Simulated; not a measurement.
# H2Pb (model cell, started as rutile): a soft mode frozen in

Which phase does H2Pb (model cell, started as rutile) fall into along its unstable mode, and how much energy does it gain?

Method: DFT PBEsol, scalar-relativistic, plane waves, PAW.

The structure was built from a prototype and need not be the compound's stable phase.

**1. Starting point**

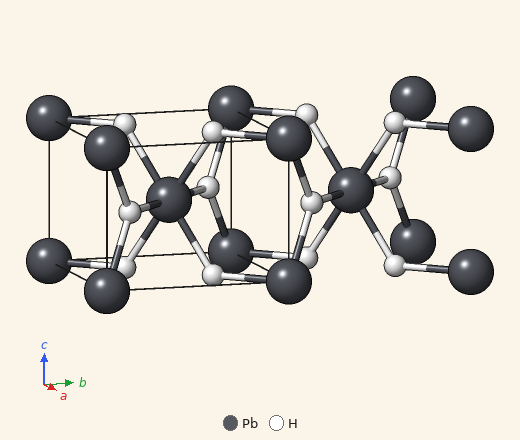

Start, viewed slightly off an axis; lead dark grey, hydrogen white. 1×2×1 cells are drawn. Some periodic images of atoms are drawn too.

**2. Response at finite wavevector**

The cell comes from relaxations at this level that are not shown. Stability and thermal properties need the whole zone. Linear response on a 2×2×2 q mesh gives force constants as far as a supercell of that size would.

The input, input.yaml:

```yaml
crystal:
  lattice:
    - [4.9543492694, 0.0, 0.0]
    - [0.0, 4.9543492694, 0.0]
    - [0.0, 0.0, 3.7593839155]
  atoms:
    - { symbol: Pb, position: [0.0, 0.0, 0.0] }
    - { symbol: Pb, position: [0.5, 0.5, 0.5] }
    - { symbol: H, position: [0.3153257571, 0.3153257571, 0.0] }
    - { symbol: H, position: [0.6846742429, 0.6846742429, 0.0] }
    - { symbol: H, position: [0.8153257571, 0.1846742429, 0.5] }
    - { symbol: H, position: [0.1846742429, 0.8153257571, 0.5] }
kpoints:
  mp_grid: { grid: [6, 6, 8] }
hamiltonian:
  xc: pbesol
scf:
  occupations: { method: methfessel_paxton, width: 0.15 }
output:
  eigenvalues: true
phonons:
  method: dfpt
  qmesh: [2, 2, 2]
  temperatures: { t_max: 1000, t_step: 50 }
  qpath:
    path:
      - [[0.0, 0.0, 0.0], [0.0, 0.5, 0.0], [0.5, 0.5, 0.0], [0.0, 0.0, 0.0], [0.0, 0.0, 0.5], [0.0, 0.5, 0.5], [0.5, 0.5, 0.5], [0.0, 0.0, 0.5]]
      - [[0.0, 0.5, 0.0], [0.0, 0.5, 0.5]]
      - [[0.5, 0.5, 0.0], [0.5, 0.5, 0.5]]
    npoints: 10
```

On the command line:

```console
$ dft run input.yaml --threads 8 --pin off --max-ram 14336MiB --backend cpu --events-out ev --progress --plain --runs-dir out
```

Numbers of over 12 decimals in the logs are rounded to 6 here.

The log of the run:

```text
Warning: phonons: the dynamical matrix that this run interpolates holds no multipole term above the dipole-dipole one, and a site of this crystal is no centre of inversion, so its interpolated transverse optical and acoustic branches and sound speeds can stay off near Gamma, and the density of states and the thermodynamics with them. What a run solves at a wave vector of phonons.qpoints, Gamma apart, where the deck admits one, is free of this, and under fd what a larger phonons.supercell samples
Engine: dft, aarch64-unknown-linux-gnu
Pseudopotentials: kind: paw
Pseudopotential: Pb, paw, valence charge 14, recommended cutoff 420 eV (normal), Pb.paw
Pseudopotential: H, paw, valence charge 1, recommended cutoff 420 eV (normal), H.paw
Functional definition: PBEsol
  exchange = pbesol_x
  correlation = pbesol_c
Crystal: 6 atoms, lattice volume = 92.276 Å³
Basis set: ecut = 420 eV, 1833 PW (Γ), exchange–correlation on 72×72×60 points (8 copies of the dense FFT grid, shifted against one another)
Bands: 22, of which v1, the nominal top of the filled ones, is band 16 counted from 1 (15 counted from 0)
Symmetry: 16 space group operations
k-points: 50 of 288
Non-local potential: Pb, projectors of the file, l = 0: 2, l = 1: 2, l = 2: 2, l = 3: 2
Non-local potential: H, projectors of the file, l = 0: 2, l = 1: 1
PAW form: soft (Blöchl's): semilocal exchange-correlation on the pseudo side does not see the compensation charge
PAW frozen core: Pb, regenerated for the run's functional, and the local potential with it (the file was generated under x = pbe(κ = 0.804, μ = 0.219515), c = pbe(β = 0.066725))
PAW one-centre angular grid: Pb, 590 points (default); XC on 64 Gauss nodes
PAW one-centre angular grid: H, 110 points (default); XC on 64 Gauss nodes
Initial density: superposition of atomic densities (neutral atoms: chi_scale 0, normalization atom), corrected by the library's trained network
Initial wavefunctions: pseudopotential atomic-orbital guess
Functional: x = pbesol(κ = 0.804, μ = 0.123457), c = pbesol(β = 0.046)
SCF iter   1: F=—  HF=-23569.821357 eV  |F-HF|=—  |Δ(HF+E_count)|=         —  Δρ=9.73e-3  dr2=7.98e-2  ethr=1.77e-3  ⟨swp⟩=6.2  Hψ=5324  notcnv=0
preconditioner: auto → Resta (q_TF=auto, 2.287 Å⁻¹)  ε∞=2.9  [insulator: Δε(μ)=0.153 eV  Ē_g=16.065 eV  σ=0.150 eV  W_gap=0.61  n_scr=18 (ndim 8)  ℏωp=21.9 eV  f_vac=0.001  D(μ)=1.38/eV (n_scr^D=4)  ε∞_Penn≈2.9]
SCF iter   2: F=—  HF=-23569.796481 eV  |F-HF|=—  |Δ(HF+E_count)|=   2.49e-2  S|Δr|=    0.00e0  Δρ=3.67e-3  dr2=1.21e-2  ethr=2.49e-4  ⟨swp⟩=1.1  Hψ=1508  notcnv=0  defer=2
SCF iter   3: F=—  HF=-23569.792600 eV  |F-HF|=—  |Δ(HF+E_count)|=   3.88e-3  S|Δr|=    0.00e0  Δρ=3.38e-4  dr2=1.00e-4  ethr=3.77e-5  ⟨swp⟩=2.0  Hψ=1247  notcnv=0  defer=2
SCF iter   4: F=—  HF=-23569.792640 eV  |F-HF|=—  |Δ(HF+E_count)|=   4.01e-5  S|Δr|=    0.00e0  Δρ=1.59e-4  dr2=2.05e-5  ethr=3.12e-7  ⟨swp⟩=2.1  Hψ=1435  notcnv=0  defer=2
SCF iter   5: F=—  HF=-23569.792654 eV  |F-HF|=—  |Δ(HF+E_count)|=   1.45e-5  S|Δr|=    0.00e0  Δρ=3.09e-5  dr2=7.81e-7  ethr=6.40e-8  ⟨swp⟩=2.0  Hψ=1333  notcnv=0  defer=2
SCF iter   6: F=—  HF=-23569.792653 eV  |F-HF|=—  |Δ(HF+E_count)|=   8.64e-7  S|Δr|=    0.00e0  Δρ=6.09e-6  dr2=3.82e-8  ethr=2.44e-9  ⟨swp⟩=2.0  Hψ=1848  notcnv=0  defer=2
SCF iter   7: F=—  HF=-23569.792653 eV  |F-HF|=—  |Δ(HF+E_count)|=   2.31e-8  S|Δr|=    0.00e0  Δρ=2.22e-6  dr2=3.41e-9  ethr=1.19e-10  ⟨swp⟩=3.0  Hψ=1868  notcnv=0  defer=2
SCF iter   8: F=—  HF=-23569.792653 eV  |F-HF|=—  |Δ(HF+E_count)|=  8.55e-10  S|Δr|=    0.00e0  Δρ=2.85e-7  dr2=7.41e-11  ethr=1.06e-11  ⟨swp⟩=2.0  Hψ=1782  notcnv=0  defer=2
SCF iter   9: F=-23569.792653 eV  HF=-23569.792653 eV  |F-HF|=3.64e-12  |Δ(HF+E_count)|=  2.91e-11  S|Δr|=    0.00e0  Δρ=4.15e-8  dr2=1.02e-12  ethr=1.00e-12  ⟨swp⟩=10.3  Hψ=6321  notcnv=0
SCF 1 converged in 9 iterations: F = -23569.792653 eV  dr2 = 1.02e-12
  greatest PAW one-centre occupation: 0.980 electrons in one spin orbital (limit 2), on the Pb atom at site 1 (counted from 0), in its partial waves of l = 2
Initial density: read from a saved state, or passed on in memory by an earlier SCF of this step, an earlier step, the calling program or the single point that the run made first
iter 1 solved again at ethr=4.16e-7 eV; its pass at ethr=3.10e-3 eV (dr2=1.33e-4 eV) is discarded
SCF iter   1: F=—  HF=-23569.792656 eV  |F-HF|=—  |Δ(HF+E_count)|=         —  Δρ=1.41e-6  dr2=1.03e-9  ethr=4.16e-7  ⟨swp⟩=3.5  Hψ=8425  notcnv=0
eigensolver tolerance schedule: the retry pair's looser diagonalisation over-reported the residual by 129855.56 of it (diagonalisation noise at an unbounded share of the residual, at the tolerance the schedule requests for it); recorded, not acted on — ethr = c·dr2/N_el stays at c = 1.0e-1
preconditioner: auto → Kerker (q_TF=auto, 2.287 Å⁻¹)  [metal: Δε(μ)=0.039 eV  Ē_g=16.042 eV  σ=0.150 eV  W_gap=0.22  n_scr=18 (ndim 8)  ℏωp=21.9 eV  f_vac=0.000  D(μ)=1.39/eV (n_scr^D=4)]
SCF iter   2: F=—  HF=-23569.792653 eV  |F-HF|=—  |Δ(HF+E_count)|=   2.82e-6  S|Δr|=    0.00e0  Δρ=7.53e-7  dr2=3.05e-10  ethr=3.20e-12  ⟨swp⟩=3.7  Hψ=2627  notcnv=0
SCF iter   3: F=—  HF=-23569.792653 eV  |F-HF|=—  |Δ(HF+E_count)|=  9.09e-11  S|Δr|=    0.00e0  Δρ=4.77e-7  dr2=1.20e-10  ethr=1.00e-12  ⟨swp⟩=1.0  Hψ=1125  notcnv=0
SCF iter   4: F=—  HF=-23569.792653 eV  |F-HF|=—  |Δ(HF+E_count)|=  3.64e-11  S|Δr|=    0.00e0  Δρ=2.29e-7  dr2=2.67e-11  ethr=1.00e-12  ⟨swp⟩=1.0  Hψ=1100  notcnv=0
SCF iter   5: F=—  HF=-23569.792653 eV  |F-HF|=—  |Δ(HF+E_count)|=  1.09e-11  S|Δr|=    0.00e0  Δρ=1.70e-7  dr2=1.48e-11  ethr=1.00e-12  ⟨swp⟩=3.1  Hψ=3051  notcnv=0
SCF iter   6: F=-23569.792653 eV  HF=-23569.792653 eV  |F-HF|=3.64e-12  |Δ(HF+E_count)|=    0.00e0  S|Δr|=    0.00e0  Δρ=6.94e-8  dr2=2.48e-12  ethr=1.00e-12  ⟨swp⟩=2.0  Hψ=2099  notcnv=0
SCF 2 converged in 6 iterations: F = -23569.792653 eV  dr2 = 2.48e-12
phonons: the bands overlap, so this run is a metal and interpolates without the dipole-dipole term. If the crystal is really an insulator or semiconductor, its LO-TO splitting is missing
NSCF: frozen V_eff on 50 k-points
NSCF: frozen V_eff on 100 k-points
DFPT response loops at q = (0, 0, 0) (fractional): preconditioner auto → Kerker (q_TF=auto, 2.287 Å⁻¹) (partly filled bands, converged f_vac=0.000); β = 1.00, the filter's whole step (`scf.mixing.beta` (0.50) is not read by the response loops under this deck's `scf.mixing.preconditioner`; to damp them name `kerker` or `kerker_dos`, under which they read `scf.mixing.beta`, and type it under 1.00, their step now; both keys bind the ground state too); Broyden in place of MSR1
NSCF: frozen V_eff on 200 k-points
DFPT response loops at q = (0, 0, -0.5) (fractional): mixed as the last ones told, above
NSCF: frozen V_eff on 200 k-points
DFPT response loops at q = (0, -0.5, 0) (fractional): mixed as the last ones told, above
NSCF: frozen V_eff on 200 k-points
DFPT response loops at q = (0, -0.5, -0.5) (fractional): mixed as the last ones told, above
NSCF: frozen V_eff on 200 k-points
DFPT response loops at q = (-0.5, -0.5, 0) (fractional): mixed as the last ones told, above
NSCF: frozen V_eff on 200 k-points
DFPT response loops at q = (-0.5, -0.5, -0.5) (fractional): mixed as the last ones told, above
SCF converged after 9 iterations
Stability not checked: this state was not tested for a lower state beside it, because cold or Methfessel-Paxton smearing, or corrected tetrahedra, fill the levels in a way that the test cannot read (fill_not_monotonic; see scf.lower_state_search)
Free energy (F): -23569.792653 eV
Harris-Foulkes:  -23569.792653 eV  (|F-HF|=3.64e-12)
Internal energy: -23569.790624 eV  (E = F + TS)
E sigma→0 (E₀):  -23569.792146 eV
Entropy (-TS):   -0.002030 eV (-0.338 meV/atom)
Fermi energy:    6.982508 eV
--- Per-component energies (eV) ---
  E_band       = -187.082317
  E_kinetic    = 626.788916
  E_local      = -2523.985347  (includes V_loc(G=0)·N_el)
  E_nonlocal   = 709.029321
  E_hartree    = 990.124429
  E_xc         = -471.770202
  E_vxc        = -309.275908  (∫ρ·V_xc dr)
  E_paw        = -20511.302160  (= ΣΔE_a)
  E_vpaw       = -669.884279  (= ΣTr[D̂ρ^β])
  E_aug_tail   = -0.003908  (compensation charges beyond the density's cutoff)
  E_ewald      = -2388.795905
  E_core_change = 0.124233  (= ΣΔE_core)
  E_smearing   = -0.002030  (= −TS)
  E_closure    = -0.000000  (closes the sum)
  Σ components = -23569.792653   (vs F -23569.792653, Δ=0.00e0)
--- Band table (eV; the first three rows and the last of 50) ---
  k-point 0: bands = [... 12 lower, 1.9760, 1.9760, 5.3964, 8.3554, 9.3089, 9.5230, 9.5230, 9.8669, ... 2 higher]
  k-point 1: bands = [... 12 lower, 2.1435, 2.1435, 4.3050, 8.3350, 9.1445, 9.4546, 9.6363, 9.6363, ... 2 higher]
  k-point 2: bands = [... 12 lower, 2.6048, 2.6048, 2.6769, 6.1406, 9.3430, 9.3430, 9.8934, 10.1240, ... 2 higher]
  k-point 49: bands = [... 12 lower, 1.8331, 1.8331, 2.7900, 2.7900, 6.1066, 6.1066, 12.3770, 12.3770, ... 2 higher]
--- Phonons (Γ-DFPT): 4 representative perturbations + reference (Σ response iterations 13) ---
  ASR residual: 1.735e-5 → 0.000e0 eV/Å²; symmetrization residual: 6.101e-7 eV/Å²
  ASR residual per site (eV/Å²): 1.73e-5 1.73e-5 3.84e-6 3.84e-6 3.84e-6 3.84e-6
  Γ frequencies (cm⁻¹): -431.21 -215.45 0.00 0.00 0.00 53.03 78.76 78.76 156.36 346.58 346.58 431.32 431.32 526.29 718.42 718.42 959.12 1068.84
--- Phonons (arbitrary-q DFPT): 6 irreducible q on the 2×2×2 mesh ---
  q = [0.0000, 0.0000, 0.0000] (star 1, of the zone-centre solve; hermiticity 3.39e-7, symmetrization 2.98e-12): -431.21 -215.45 0.00 0.00 0.00 53.03 78.76 78.76 156.36 346.58 346.58 431.32 431.32 526.29 718.42 718.42 959.12 1068.84
  q = [0.0000, 0.0000, -0.5000] (star 1, 4 solved perturbations in 330 linear systems a pass and spin channel, the states on 100 of 288 k-point pairs; hermiticity 1.95e-7, symmetrization 2.55e-12): -773.33 -773.33 -193.82 -193.82 56.69 56.69 59.67 59.67 103.67 103.67 400.17 400.17 661.04 661.04 677.78 677.78 929.67 929.67
  q = [0.0000, -0.5000, 0.0000] (star 2, 6 solved perturbations on 100 of 288 k-point pairs; hermiticity 3.19e-7, symmetrization 2.97e-13): -209.94 -209.94 37.57 37.57 49.53 49.53 60.50 60.50 253.07 253.07 463.20 463.20 733.15 733.15 752.66 752.66 899.66 899.66
  q = [0.0000, -0.5000, -0.5000] (star 2, 6 solved perturbations on 100 of 288 k-point pairs; hermiticity 2.89e-7, symmetrization 2.04e-13): -611.23 -611.23 42.62 42.62 58.31 58.31 98.54 98.54 274.12 274.12 288.80 288.80 589.09 589.09 679.74 679.74 973.67 973.67
  q = [-0.5000, -0.5000, 0.0000] (star 1, 4 solved perturbations in 330 linear systems a pass and spin channel, the states on 100 of 288 k-point pairs; hermiticity 2.38e-7, symmetrization 1.73e-12): -309.08 -309.08 11.17 11.17 34.27 34.27 55.07 55.07 303.89 303.89 376.17 376.17 476.62 476.62 730.49 730.49 998.42 998.42
  q = [-0.5000, -0.5000, -0.5000] (star 1, 4 solved perturbations in 330 linear systems a pass and spin channel, the states on 100 of 288 k-point pairs; hermiticity 1.90e-7, symmetrization 1.04e-12): -675.04 -675.04 42.96 42.96 64.28 64.28 99.20 99.20 346.02 346.02 395.30 395.30 650.29 650.29 664.80 664.80 938.74 938.74
  sum rule: each row above includes the acoustic sum rule's correction from the zone centre's row sums; it moved no ω² by more than (1.02 cm⁻¹)²
  mesh force constants: q→R imaginary residual 2.38e-17; ASR residual 1.735e-5 → 0.000e0 eV/Å²; symmetrization residual 1.776e-15 eV/Å²
  interpolated dispersion: 93 rows × 18 modes
  density of states and harmonic sums: on the 14×14×16 q-mesh, interpolated from the force constants of a 2×2×2 supercell (no non-analytic term)
  largest difference from the sums on the solved wave vectors: F 1.89e-1 eV, S 2.69e-4 and C_V 9.56e-5 eV/K
  zero-point energy: 0.376710 eV/cell   skipped modes (ω ≤ 0): 571, of them read as no rigid motion or as one in doubt: 568 (1.663e0 modes/cell left out, lowest -773.33 cm⁻¹)   left out of the sums: 9.24e-2 of the cell's modes: C_V's classical limit lies that fraction below 3 k_B per atom; for a crystal, a wire or a layer, F and S can be off by more, and a phonons.interpolated_qmesh denser along its periods is the remedy for the sampling
```

Wall time 83 s (8 threads of Arm Neoverse V1, shared host); peak memory 0.93 GiB.

Reading the cycles: dr2 is the Hartree energy of the density residual (eV), the measure of convergence; HF is the Harris–Foulkes estimate of the energy, which meets the free energy F at convergence.

This step gave:

- volume per atom: 15.38 Å³
- gap on the k-mesh: 0 eV
- sum-rule residual before enforcement: 1.73e-5 eV/Å²
- lowest frequency on the path: -773.3 cm⁻¹
- point group: 4/mmm
- highest frequency on the path or at a solved wavevector: 1069 cm⁻¹
- highest optical mode at the zone centre (no LO-TO term): 1069 cm⁻¹
- lowest optical zone-centre mode: -431.2 cm⁻¹
- lowest mode on the q mesh (acoustic modes at Γ apart): -773.3 cm⁻¹

Frequencies (cm⁻¹) solved at each irreducible wavevector; negative means imaginary. Frequencies by wavevector, by row:

| q in reciprocal lattice units | star | mode 1 | mode 2 | mode 3 | mode 4 | mode 16 | mode 17 | mode 18 |
| --- | --- | --- | --- | --- | --- | --- | --- | --- |
| 0 0 0 | 1 | -431.2 | -215.4 | 0 | 0 | 718.4 | 959.1 | 1069 |
| 0 0 -0.5 | 1 | -773.3 | -773.3 | -193.8 | -193.8 | 677.8 | 929.7 | 929.7 |
| 0 -0.5 0 | 2 | -209.9 | -209.9 | 37.6 | 37.6 | 752.7 | 899.7 | 899.7 |
| 0 -0.5 -0.5 | 2 | -611.2 | -611.2 | 42.6 | 42.6 | 679.7 | 973.7 | 973.7 |
| -0.5 -0.5 0 | 1 | -309.1 | -309.1 | 11.2 | 11.2 | 730.5 | 998.4 | 998.4 |
| -0.5 -0.5 -0.5 | 1 | -675 | -675 | 43 | 43 | 664.8 | 938.7 | 938.7 |

Interpolated from a 2×2×2 q mesh, rough between the solved points. Phonon branches along the path, in cm⁻¹:

| point | branch 1 | branch 2 | branch 3 | branch 4 | branch 15 | branch 16 | branch 17 | branch 18 |
| --- | --- | --- | --- | --- | --- | --- | --- | --- |
| Γ | -431 | -215 | 0 | 0 | 718 | 718 | 959 | 1069 |
| X | -210 | -210 | 38 | 38 | 753 | 753 | 900 | 900 |
| M | -309 | -309 | 11 | 11 | 730 | 730 | 998 | 998 |
| Γ | -431 | -215 | 0 | 0 | 718 | 718 | 959 | 1069 |
| Z | -773 | -773 | -194 | -194 | 678 | 678 | 930 | 930 |
| R | -611 | -611 | 43 | 43 | 680 | 680 | 974 | 974 |
| A | -675 | -675 | 43 | 43 | 665 | 665 | 939 | 939 |
| Z | -773 | -773 | -194 | -194 | 678 | 678 | 930 | 930 |
| jump to X | -210 | -210 | 38 | 38 | 753 | 753 | 900 | 900 |
| R | -611 | -611 | 43 | 43 | 680 | 680 | 974 | 974 |
| jump to M | -309 | -309 | 11 | 11 | 730 | 730 | 998 | 998 |
| A | -675 | -675 | 43 | 43 | 665 | 665 | 939 | 939 |

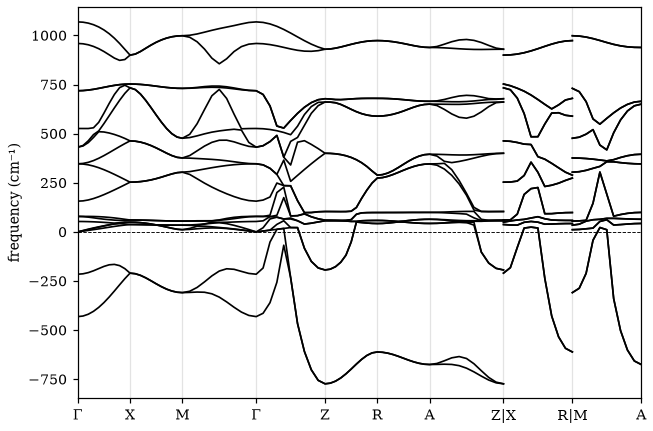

Phonon branches along the path.

Symmetry leaves 6 wavevectors to solve. The lowest mode among them, the acoustic zeros apart, lies at q = (0, 0, -0.5) and is imaginary, 773.3i cm⁻¹, so the energy falls along it.

**3. The mode frozen in, largest atomic shift 0 Å**

The mode followed lies at q = (0, 0, -0.5) with frequency 773.3i cm⁻¹ and is 2-fold degenerate, the softest among the wavevectors solved. At small amplitude the distorted cell has space group no. 96 by a symmetry search on the positions. The undistorted cell that holds it gives the zero of energy on the same k mesh.

System of this step: H2Pb (model cell, started as rutile). It takes space group P4_2/mnm (No. 136, tetragonal). Conventional cell: a = 4.954 Å, b = 4.954 Å, c = 3.759 Å, α = 90.00°, β = 90.00°, γ = 90.00°. Nearest to Pb lie 6 H at 2.21 to 2.28 Å. Nearest to H lie 3 Pb at 2.21 to 2.28 Å. Farther neighbours are not listed.

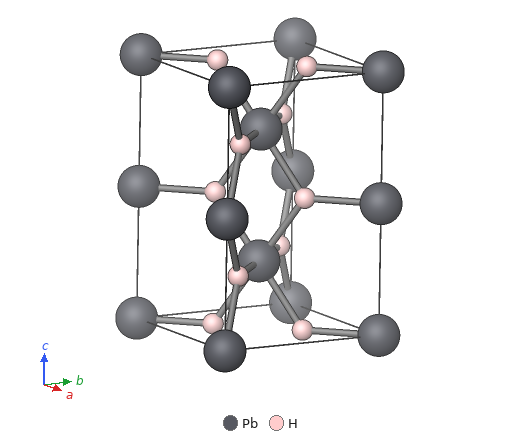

The cell of this step (lead dark grey, hydrogen pink). Some periodic images of atoms are drawn too.

The input, input.yaml:

```yaml
crystal:
  lattice:
    - [4.9543492694, 0.0, 0.0]
    - [0.0, 4.9543492694, 0.0]
    - [0.0, 0.0, 7.518767831]
  atoms:
    - { symbol: Pb, position: [0.0, 0.0, 0.0] }
    - { symbol: Pb, position: [0.0, 0.0, 0.5] }
    - { symbol: Pb, position: [0.5, 0.5, 0.25] }
    - { symbol: Pb, position: [0.5, 0.5, 0.75] }
    - { symbol: H, position: [0.3153257571, 0.3153257571, 0.0] }
    - { symbol: H, position: [0.3153257571, 0.3153257571, 0.5] }
    - { symbol: H, position: [0.6846742429, 0.6846742429, 0.0] }
    - { symbol: H, position: [0.6846742429, 0.6846742429, 0.5] }
    - { symbol: H, position: [0.8153257571, 0.1846742429, 0.25] }
    - { symbol: H, position: [0.8153257571, 0.1846742429, 0.75] }
    - { symbol: H, position: [0.1846742429, 0.8153257571, 0.25] }
    - { symbol: H, position: [0.1846742429, 0.8153257571, 0.75] }
kpoints:
  mp_grid: { grid: [6, 6, 4] }
hamiltonian:
  xc: pbesol
scf:
  occupations: { method: methfessel_paxton, width: 0.15 }
output:
  forces: true
  stress: true
  eigenvalues: true
```

The log of the run:

```text
[...]
Crystal: 12 atoms, lattice volume = 184.552 Å³
Basis set: ecut = 420 eV, 3613 PW (Γ), exchange–correlation on 72×72×108 points (8 copies of the dense FFT grid, shifted against one another)
Bands: 44, of which v1, the nominal top of the filled ones, is band 32 counted from 1 (31 counted from 0)
Symmetry: 32 space group operations
[...]
k-points: 30 of 144
[...]
k-point 0: bands = [... 28 lower, 3.5197, 3.5197, 5.3964, 7.6647, 7.6647, 8.3554, 9.3090, 9.5230, ... 8 higher]
  k-point 1: bands = [... 28 lower, 3.1991, 4.1838, 4.3050, 8.2141, 8.2141, 8.3350, 9.1445, 9.4547, ... 8 higher]
  k-point 2: bands = [... 28 lower, 2.6769, 2.6769, 6.1407, 6.1407, 9.3430, 9.3430, 9.3430, 9.3430, ... 8 higher]
  k-point 29: bands = [... 28 lower, 4.2688, 4.2688, 4.2688, 4.2688, 8.1532, 8.1532, 8.1532, 8.1532, ... 8 higher]
[key lines of the parts left out:]
SCF converged after 6 iterations
Free energy (F): -47139.585307 eV
Fermi energy:    6.982529 eV
P = ⅓ Tr σ = -0.0013 GPa (-0.013 kbar)
```

Wall time 2.3 s (8 threads); peak memory 0.77 GiB.

Numbers from this step:

```
pressure                         : -0.001295 GPa
energy from the undistorted cell : 0 meV/atom
```

The run ends at a pressure of 0.00 GPa, with forces up to 2.2e-4 eV/Å.

(Continued in part 2 of 2.)

[Logs are printed without paths, hosts, clocks, repeated set-up lines and the standing remarks that a program may print on its own settings, such as how far it seeks lower states.]

[Hosts, paths, dates, database ids (printed as entryN), source tags and the programs' standing remarks are cut or masked in the printed files.]
